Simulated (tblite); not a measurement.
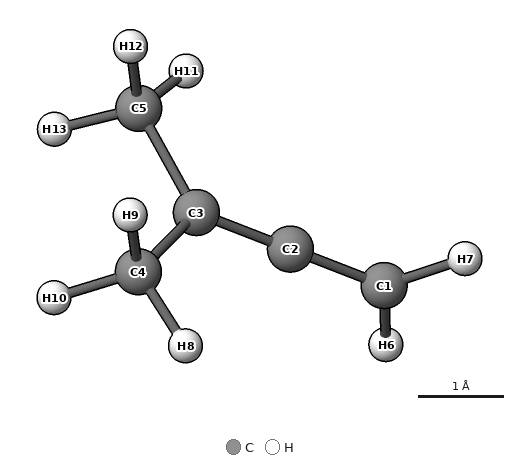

Fig. 1: The structure as given in the input (ball-and-stick view, seen at a tilt; atoms are numbered from 1 in the order of the input). Bond lengths as drawn: C–C 1.30 to 1.50 Å and C–H 1.08 to 1.09 Å.

Molecular dynamics of C₅H₈ (part 1 of 2)

The run: molecular dynamics of C₅H₈. Method and program: GFN2-xTB Langevin dynamics, gas phase (tblite 0.8.0).

## Input file
```
{"job": {"dt": 1.5, "steps": 8000, "equilibration": 400, "friction": 0.005, "h_mass": 4.0, "temperature": 300, "xc": "GFN2-xTB", "basis": "xTB", "kind": "md"}, "charge": 0, "multiplicity": 1}
C      2.375023    -0.309733    -0.011875
C      1.090764    -0.142023    -0.008174
C     -0.198029     0.025880    -0.004882
C     -1.153788    -1.126379     0.140977
C     -0.827389     1.384644    -0.146597
H      2.925269    -0.486206    -0.923833
H      2.956925    -0.281129     0.897013
H     -0.618093    -2.067135     0.237160
H     -1.777908    -0.984444     1.023229
H     -1.808350    -1.180973    -0.728875
H     -0.068906     2.156599    -0.246149
H     -1.441481     1.604771     0.726556
H     -1.471590     1.408074    -1.025461
```

The first line tells a small driver script what to run in tblite; the rest is the geometry in Å.

Machine: 1 CPU thread, shared host.

Run as:
```bash
OMP_NUM_THREADS=1 python <driver script> task.json out
```

## The program's output
```
t/fs     T/K   E - E0/eV
     0.0    297.8     0.0000
   525.0    348.5     0.4351
  1050.0    221.2     0.5505
  1575.0    416.8     0.3775
  2100.0    335.8     0.5761
  2625.0    254.9     0.5154
  3150.0    264.9     0.3429
  3675.0    340.7     0.3911
  4200.0    222.7     0.2999
  4725.0    368.8     0.4134
  5250.0    143.1     0.4682
  5775.0    293.3     0.3189
  6300.0    251.4     0.3828
  6825.0    385.0     0.3088
  7350.0    322.6     0.3956
  7875.0    282.3     0.3383
  8400.0    276.9     0.3484
  8925.0    351.1     0.3319
  9450.0    246.5     0.6550
  9975.0    257.9     0.3284
 10500.0    265.4     0.3419
 11025.0    335.4     0.2896
 11550.0    359.1     0.4376
 12075.0    306.0     0.7128
 12600.0    217.0     0.4766
```

## Trajectory as extended XYZ (Å, eV, eV/Å), 25 frames, from step=0 to step=8400
```
13
Properties=species:S:1:pos:R:3:forces:R:3 step=0 time_fs=0.0 energy=-400.35737 temperature=297.8
C     2.3750   -0.3097   -0.0119    0.0000   0.0000   0.0010
C     1.0908   -0.1420   -0.0082    0.0000  -0.0010  -0.0020
C    -0.1980    0.0259   -0.0049    0.0010   0.0000   0.0000
C    -1.1538   -1.1264    0.1410    0.0000  -0.0010   0.0000
C    -0.8274    1.3846   -0.1466    0.0010   0.0000   0.0010
H     2.9253   -0.4862   -0.9238   -0.0030   0.0010   0.0000
H     2.9569   -0.2811    0.8970   -0.0010   0.0000   0.0000
H    -0.6181   -2.0671    0.2372    0.0010   0.0010   0.0000
H    -1.7779   -0.9844    1.0232    0.0000   0.0010   0.0000
H    -1.8084   -1.1810   -0.7289    0.0010   0.0010   0.0010
H    -0.0689    2.1566   -0.2461    0.0010   0.0010  -0.0010
H    -1.4415    1.6048    0.7266   -0.0010  -0.0020   0.0010
H    -1.4716    1.4081   -1.0255    0.0000  -0.0010  -0.0010
13
Properties=species:S:1:pos:R:3:forces:R:3 step=350 time_fs=525.0 energy=-399.92224 temperature=348.5
C     1.4898    0.9470    0.5294   -1.4790  -0.4570  -1.9760
C     0.4037    0.3123    0.1636   -0.6200   0.6060   1.0810
C    -0.7621   -0.2606    0.0150   -0.0800  -0.4280   0.7470
C    -0.7296   -1.7693   -0.1850   -0.2730   1.2760  -1.7800
C    -2.1281    0.4001    0.2105   -0.6410  -0.6830  -0.4460
H     1.9204    1.4989   -0.2858    0.8630   0.2130   0.2960
H     1.8908    0.8519    1.4934    0.4670   0.1920   0.7350
H     0.2709   -2.1010   -0.4187    0.1240  -0.0590  -0.1940
H    -1.0658   -2.2750    0.6572   -0.5580  -0.7200   1.6720
H    -1.4290   -1.9997   -0.9868    0.1520  -0.2780  -0.2680
H    -2.0555    1.4741    0.2834    0.2060   0.1650   0.2240
H    -2.7360    0.0017    1.0483    0.9870   0.1650   0.1340
H    -2.8526    0.1973   -0.6070    0.8510   0.0070  -0.2230
13
Properties=species:S:1:pos:R:3:forces:R:3 step=700 time_fs=1050.0 energy=-399.80687 temperature=221.2
C     0.9181    1.3851    1.4717    2.5240   1.0660   1.3400
C    -0.1924    0.7766    1.5114   -2.5220  -2.5250  -1.1640
C    -1.1595   -0.1285    1.3303    2.4970   1.2960  -0.5910
C    -0.8878   -1.3518    0.5034   -1.0460  -0.7840  -0.1390
C    -2.5251    0.1617    1.7112   -1.7320  -0.8550   0.1260
H     1.3324    2.1371    0.8210   -0.6450   0.0100  -0.4980
H     1.6020    1.3020    2.3319   -0.1950  -0.1550  -0.1070
H     0.0294   -1.3036   -0.0236    1.0570   0.0980  -0.1370
H    -0.9253   -2.2509    1.1164    0.2770  -0.0380   0.2780
H    -1.6415   -1.5740   -0.2817   -0.0060   0.6790   0.4590
H    -3.2293   -0.5242    1.2570   -0.0760  -0.2740  -0.6390
H    -2.7756    1.1334    1.3764   -0.4410   1.1010   0.0300
H    -2.7727    0.0179    2.7406    0.3090   0.3830   1.0420
13
Properties=species:S:1:pos:R:3:forces:R:3 step=1050 time_fs=1575.0 energy=-399.97985 temperature=416.8
C    -0.6546    2.2490    2.0687   -0.9270   1.7160  -1.6320
C    -0.9705    1.3744    1.1636    0.4670   1.0820   1.5860
C    -1.4746    0.5788    0.3050   -0.7520  -0.8400  -1.1590
C    -0.6820   -0.0289   -0.7860   -0.1910  -0.8240   0.0950
C    -2.8972    0.1194    0.4504   -0.1500   0.5910   0.5740
H    -0.8201    3.3336    1.7436    0.4530  -1.3280   0.8390
H    -0.3855    2.0368    3.0626    0.5050  -0.0840   0.6270
H     0.1296    0.5662   -1.0866    1.2040   0.6740  -0.0480
H    -0.3720   -1.0163   -0.5094    0.7190  -0.5780   0.5930
H    -1.2284   -0.2491   -1.6587   -1.2480   0.2370  -1.1470
H    -2.8967   -0.9376    0.6578   -0.1110  -0.3370   0.3560
H    -3.5178    0.2625   -0.4138    0.0240   0.2000  -0.6850
H    -3.3542    0.7124    1.2533    0.0080  -0.5090   0.0010
13
Properties=species:S:1:pos:R:3:forces:R:3 step=1400 time_fs=2100.0 energy=-399.78123 temperature=335.8
C    -0.0086    1.5507    1.8540   -0.5130  -0.5620  -0.2490
C    -0.9249    1.1655    1.0249    1.9370   1.0660   2.0460
C    -1.7620    0.7408    0.1903   -2.1860  -1.6320  -2.1700
C    -1.4121    0.4949   -1.2598   -0.4500   0.6290   0.1660
C    -3.0155   -0.0146    0.5369   -0.5240  -0.6140   0.5040
H     0.0435    2.4876    2.2964   -0.0160   1.6920   0.2970
H     0.6949    0.8867    2.2764    0.5320  -0.8660   0.1600
H    -1.1535    1.4092   -1.7293    0.4850   1.0060  -0.4670
H    -0.5644   -0.1501   -1.3056    0.3780  -0.6200  -0.2340
H    -2.2667    0.1297   -1.8096   -0.0450  -0.4570   0.0000
H    -3.8484    0.1536   -0.1670    0.7380  -0.3720  -0.2800
H    -3.5199    0.2621    1.4776    0.8840  -0.3090   0.1140
H    -2.6255   -1.0840    0.5368   -1.2200   1.0390   0.1120
13
Properties=species:S:1:pos:R:3:forces:R:3 step=1750 time_fs=2625.0 energy=-399.84201 temperature=254.9
C     0.3374    1.2833   -0.0953    0.8620  -1.6920   0.6520
C    -0.7600    1.1215   -0.7493   -0.1030  -0.2760  -0.0070
C    -1.7779    0.7354   -1.4663    0.2890   1.5450   2.2630
C    -1.6188    0.4588   -2.8724    0.3920  -1.5500  -1.1750
C    -3.1572    0.6428   -0.9231   -2.1830  -1.0280  -0.0700
H     0.9065    2.1667   -0.0589    0.1860   1.0020   0.1940
H     0.8585    0.4193    0.4209   -0.7230   0.8670  -0.6430
H    -2.3330    1.0832   -3.3818    0.0730  -0.0070  -0.7660
H    -0.5838    0.5080   -3.2354   -0.4170   0.5440   0.0550
H    -1.8724   -0.6069   -2.9485   -0.3240   0.0790  -0.6570
H    -3.9671    1.3867   -1.2407    1.4930  -0.5040   0.1670
H    -3.2007    0.5946    0.1877    0.1880   0.0180  -0.8310
H    -3.5536   -0.3427   -1.3533    0.2690   1.0030   0.8180
13
Properties=species:S:1:pos:R:3:forces:R:3 step=2100 time_fs=3150.0 energy=-400.01448 temperature=264.9
C     0.5538    0.1987   -0.6188   -1.3930  -0.0430  -0.1150
C    -0.6868    0.2543   -1.0568    1.8870   0.1360   0.4970
C    -1.8859    0.4220   -1.5024   -0.7180  -0.3650   0.6420
C    -2.1391    1.0696   -2.8270    1.3750  -1.1870  -1.3800
C    -3.0502    0.1455   -0.5582   -0.0430  -0.2240  -0.6070
H     0.9935    1.0977   -0.1630   -0.0220  -0.8340  -0.1910
H     1.0235   -0.7827   -0.6083    0.3800   0.6020  -0.0120
H    -2.3942    2.0919   -2.6759   -0.6010   0.6450   0.0310
H    -1.1400    1.0921   -3.3762   -1.1800  -0.0950   0.4520
H    -2.8625    0.5288   -3.4824    0.3840   0.5050   0.6920
H    -3.7314    0.9390   -0.7691   -0.8770   0.4110   0.0530
H    -2.7741    0.2036    0.4800    0.3740   0.0350   0.2910
H    -3.5701   -0.8227   -0.6816    0.4330   0.4120  -0.3530
13
Properties=species:S:1:pos:R:3:forces:R:3 step=2450 time_fs=3675.0 energy=-399.96630 temperature=340.7
C     0.9051   -0.5378   -1.0249    1.3790  -0.0700  -0.9030
C    -0.1689    0.1448   -0.9409   -0.4940   0.2400   0.1250
C    -1.3183    0.7001   -1.0538   -1.9170   0.4950  -0.4320
C    -1.5909    2.1815   -1.1537    1.5550   0.2370  -0.9960
C    -2.5800   -0.1297   -1.1152   -0.6710  -1.0110   1.1990
H     1.4125   -0.9529   -0.1858    0.3740  -0.1090   0.2140
H     1.3909   -0.5105   -2.0121   -0.0260  -0.6160   0.5560
H    -2.2651    2.4559   -0.3701   -0.4900   0.4040   0.1110
H    -0.6072    2.7135   -1.0086   -1.0560  -0.2610  -0.1820
H    -1.9817    2.4413   -2.2014    0.3810  -0.3650   1.5980
H    -2.9984   -0.3594   -0.0795    0.4320   0.8510  -0.9170
H    -2.4425   -1.1459   -1.4743    0.4500   0.0090  -0.4510
H    -3.3638    0.3260   -1.7120    0.0850   0.1960   0.0790
13
Properties=species:S:1:pos:R:3:forces:R:3 step=2800 time_fs=4200.0 energy=-400.05744 temperature=222.7
C     1.7818   -0.1957   -0.0766    0.1450  -0.6030  -0.3580
C     0.5414    0.0517   -0.3145   -0.8740   0.2130   0.0290
C    -0.7042    0.4265   -0.4062   -0.7420  -0.2610  -0.6370
C    -1.3621    1.1130    0.7775   -0.7680  -1.2970  -0.4860
C    -1.5925    0.0866   -1.6215    0.2090  -1.3720   0.4180
H     2.1778   -1.1274    0.2661   -0.2560  -0.4630   0.4340
H     2.5521    0.4080   -0.4609    0.7050   0.9840  -0.2790
H    -2.1496    0.4688    1.2141    0.1070   0.1230  -0.4630
H    -0.6424    1.1837    1.5421    0.9020   0.5780   0.8640
H    -1.8212    2.0527    0.5375    0.0290   0.4250  -0.2120
H    -1.5435    0.7797   -2.4392    0.5120   0.4590  -0.2430
H    -2.6467    0.0670   -1.3517    0.0320  -0.0240   0.3880
H    -1.3659   -0.9479   -2.0375   -0.0020   1.2370   0.5440
13
Properties=species:S:1:pos:R:3:forces:R:3 step=3150 time_fs=4725.0 energy=-399.94394 temperature=368.8
C     0.6610    0.6401    0.3295   -1.1890  -0.3870  -1.4450
C    -0.4135    0.5589   -0.4429    0.3050   0.6750   0.5730
C    -1.5737    0.5543   -1.0805    2.3290   0.1090   0.0330
C    -2.7442    1.3519   -0.6824   -1.8480  -0.2260  -0.4750
C    -1.7155   -0.1992   -2.3661   -0.8890   0.0230  -0.6390
H     0.8205   -0.1085    1.0654   -0.0280  -0.5230   0.6060
H     1.5511    1.2381    0.1757   -0.5060   0.3080  -0.2540
H    -3.1768    1.0613    0.2717    0.5650   0.4640   0.4720
H    -2.5872    2.4079   -0.8244    0.2080   0.3840   0.5830
H    -3.5893    1.1251   -1.3537    0.2860  -0.0680  -0.2220
H    -2.4375   -0.9769   -2.1499   -0.4920  -0.2320  -0.2810
H    -0.8261   -0.7172   -2.6435    0.8030  -0.0810  -0.2340
H    -2.0888    0.3975   -3.2595    0.4560  -0.4480   1.2840
13
Properties=species:S:1:pos:R:3:forces:R:3 step=3500 time_fs=5250.0 energy=-399.88920 temperature=143.1
C    -0.6280    2.0913    0.0031    1.5080  -0.4810   0.7240
C    -1.3563    1.6640   -0.9558   -0.9950  -0.8410  -1.1800
C    -2.2441    1.2742   -1.8184    0.4500  -0.6620  -1.4160
C    -3.6821    1.5229   -1.5605   -0.7160   2.2700   0.8370
C    -1.9586    0.5115   -3.1481   -0.5570   0.0250   1.6260
H    -0.3929    1.4224    0.8543   -0.0150   0.7620  -0.5060
H     0.0201    2.9112   -0.2625   -0.0680   0.4110   0.8290
H    -4.2657    1.4947   -2.4618   -0.2370  -0.1770  -0.3450
H    -4.1434    0.8851   -0.8029    0.2890  -0.0910  -0.1710
H    -3.7666    2.5989   -1.1649   -0.1160  -1.3420  -0.3590
H    -2.2068   -0.5129   -2.9072   -0.1260  -0.4680  -0.1930
H    -0.9437    0.5200   -3.4742    0.6970   0.3050   0.0400
H    -2.5975    0.8287   -3.9626   -0.1150   0.2890   0.1150
13
Properties=species:S:1:pos:R:3:forces:R:3 step=3850 time_fs=5775.0 energy=-400.03850 temperature=293.3
C    -2.3605    1.0222    0.5540    0.6170  -1.0320   1.1270
C    -2.8785    1.2559   -0.5969   -0.5670  -0.1880  -0.5550
C    -3.3735    1.5978   -1.7522    1.2570   0.6670  -0.1700
C    -4.7716    1.3946   -2.2108   -0.0820   1.5250  -0.9610
C    -2.4350    2.4631   -2.6252   -1.5100  -1.3790  -0.9320
H    -1.9571    0.0506    0.9275   -0.1990   0.8480  -0.7370
H    -2.3095    1.7999    1.2934   -0.2130   0.1630   0.2660
H    -4.9723    2.1656   -2.9840    0.0530  -0.3530   0.2150
H    -4.9842    0.4521   -2.6759    0.1200  -0.5870   0.0880
H    -5.4555    1.6136   -1.4215   -0.5350  -0.2700   0.6260
H    -2.5021    2.1644   -3.6878    0.0520  -0.1050   0.3900
H    -1.4420    2.3215   -2.2947    0.9360   0.2390   0.3050
H    -2.7724    3.4827   -2.6057    0.0710   0.4730   0.3380
13
Properties=species:S:1:pos:R:3:forces:R:3 step=4200 time_fs=6300.0 energy=-399.97454 temperature=251.4
C    -3.3607   -0.0276    1.1770   -0.8170   1.3470  -0.7840
C    -3.7697    0.4339    0.0102    0.4120  -1.3930   3.1830
C    -4.0484    0.9486   -1.1144   -2.0790   0.6480  -2.7860
C    -5.3322    0.7443   -2.0049    1.3090  -0.6010   0.8890
C    -3.0517    1.8710   -1.7204    1.0340  -1.6390  -1.0240
H    -2.7408   -0.8853    1.1969    0.2910  -0.6120   0.2480
H    -3.5897    0.4829    2.1319    0.1380  -0.4400  -0.7970
H    -6.0066    1.5543   -1.9291   -0.4190   1.2610   0.3770
H    -5.0578    0.7124   -3.0646    0.0940  -0.4770   0.3660
H    -5.9280   -0.1081   -1.6674    0.5060  -0.1970  -0.2970
H    -2.7320    1.4833   -2.7114   -0.1180   0.0720   0.4450
H    -2.1875    1.9240   -1.0965    0.6760   0.0420   0.4080
H    -3.3956    2.8298   -1.8808   -1.0260   1.9880  -0.2290
```

Cost: the tblite run behind this (13 atoms in its input) took 32 s of wall time on one thread of AMD EPYC 7B13, with a peak memory of 0.37 GiB. The machine was shared with other jobs.
